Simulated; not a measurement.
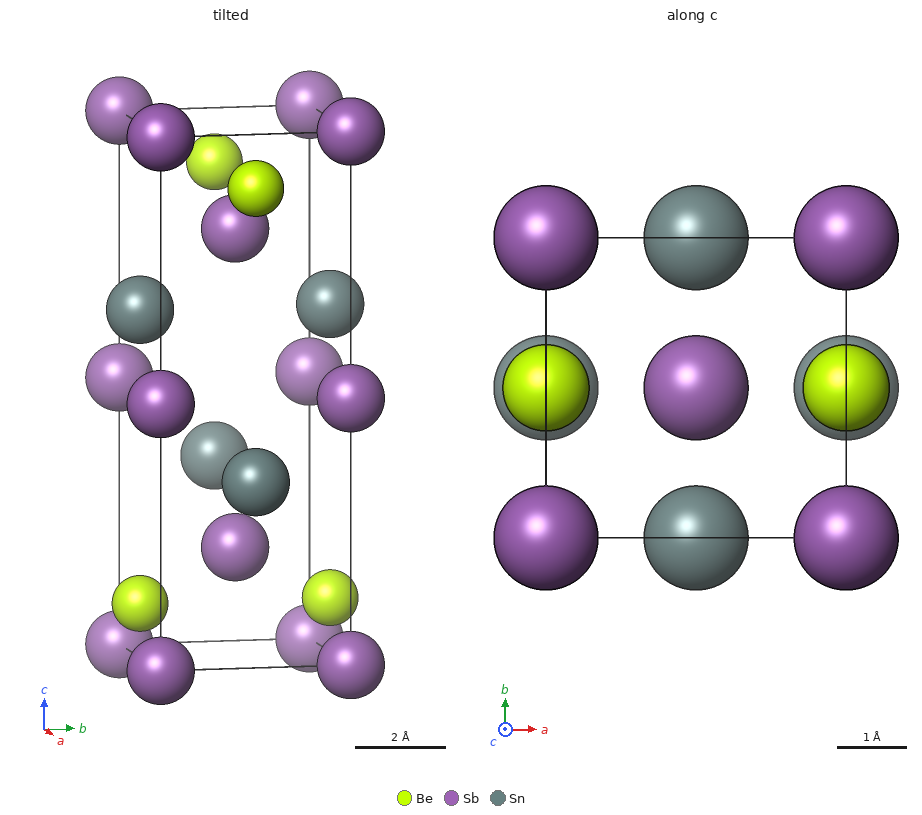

Crystal structure, spheres-only style, seen slightly off an axis and along the c axis. The frame is the conventional unit cell; atoms at its boundary are shown with their periodic copies.

BeSnSb$_{2}$, space group P-4m2 (No. 115), a = 4.367 Å, b = 4.367 Å, c = 12.096 Å, α = 90.00°, β = 90.00°, γ = 90.00°. The structure comes from a structure type filled with these elements by a generator (whether the compound takes this form wasn't checked). Earlier steps of the study may have refined or changed the cell and positions. It was run through an electronic-structure code as a DFT input.

This one geometry was computed with an electronic-structure code (DFT, plane waves, PAW) at three levels of theory: PBE, r2SCAN and PBE with spin-orbit coupling. It was relaxed beforehand with r2SCAN.

How does the band gap change with the level of theory?

All levels give a metal.

Collect the results in a table.

| level | cutoff (eV) | k-mesh of the run's cell | gap (eV) | pressure (GPa) |
| --- | --- | --- | --- | --- |
| PBE | 420 | 6×6×2 | metal | 1.0 |
| r2SCAN | 500 | 6×6×2 | metal | 0.0 |
| PBE with spin-orbit coupling | 420 | 6×6×2 | metal | 1.1 |

Gaps are taken on the k-mesh, the band path or extra points of each run.

Timing: 3 timed runs behind this (inputs of 8 atoms) took 24 to 38 s of wall time each, on 2 threads of AMD EPYC 7R13 (Zen 3), plus one NVIDIA H100 GPU for one of the runs. For example: r2SCAN single point, 32 s on 2 threads; PBE band structure, 38 s on 2 threads. Each time covers all that its run computed. The hosts were shared, so the times are rough. The program was a development build.
